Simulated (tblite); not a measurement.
# Relaxed scan, with input and output: C2H10B4Si

System: C2H10B4Si.
Method: GFN2-xTB relaxed scan under a harmonic restraint, gas phase (tblite 0.8.0).

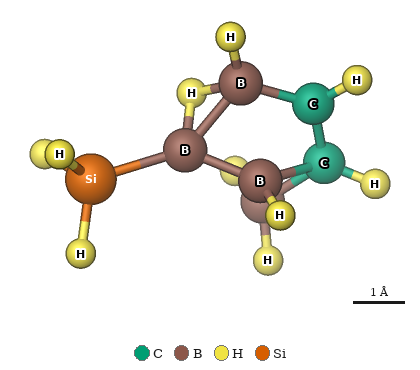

The input geometry (ball-and-stick view, seen at a tilt). Bond lengths as drawn: B–B 1.61 to 1.83 Å, B–C 1.53 to 1.74 Å, B–H 1.17 to 1.32 Å, B–Si 1.95 Å, C–C 1.39 Å, C–H 1.08 to 1.09 Å and H–Si 1.47 to 1.48 Å.

**Input**
```
{"job": {"xc": "GFN2-xTB", "basis": "xTB", "coordinate": [["d", [15, 3], 1], ["d", [15, 4], -1]], "kind": "drive"}, "charge": 0, "multiplicity": 1}
C     -0.827348    -1.892440    -0.298832
B     -1.513624    -0.734237     0.484417
B      0.738256    -0.196701    -1.352263
B      0.341864     0.734117     0.037501
B      0.317445    -0.820621     0.448344
C      0.153292    -1.611088    -1.249470
H     -0.993062    -2.933849    -0.046477
H     -1.941852    -0.967717     1.557251
H      1.635075     0.043944    -2.069576
Si     0.604882     2.461240     0.904075
H     -0.258383     3.524700     0.351248
H      1.971977     3.000235     0.763742
H      0.344311     2.469105     2.352234
H      1.006138    -1.380902     1.219280
H      0.650584    -2.448610    -1.732735
H     -2.171082    -0.038142    -0.179871
H     -0.089983     0.818334    -1.200441
```

The first line tells a small driver script what to run in tblite; the rest is the geometry in Å.

Launch command:
```bash
OMP_NUM_THREADS=1 python <driver script> task.json out
```

**Output**
```
point  coordinate     E/eV
  0      0.050     -433.94160
  1      0.186     -433.80993
  2      0.325     -433.66967
  3      0.460     -433.51708
  4      0.597     -433.35194
  5      0.731     -433.17227
  6      0.866     -432.97428
  7      1.000     -432.76059
```

**Summary**

```tsv
quantity	value
outcome	converged
hardware	1 CPU thread, shared host
wall time	1.4 s
peak memory	0.18 GiB
```

Hardware used: one thread of Arm Neoverse V2. The machine was shared with other jobs.
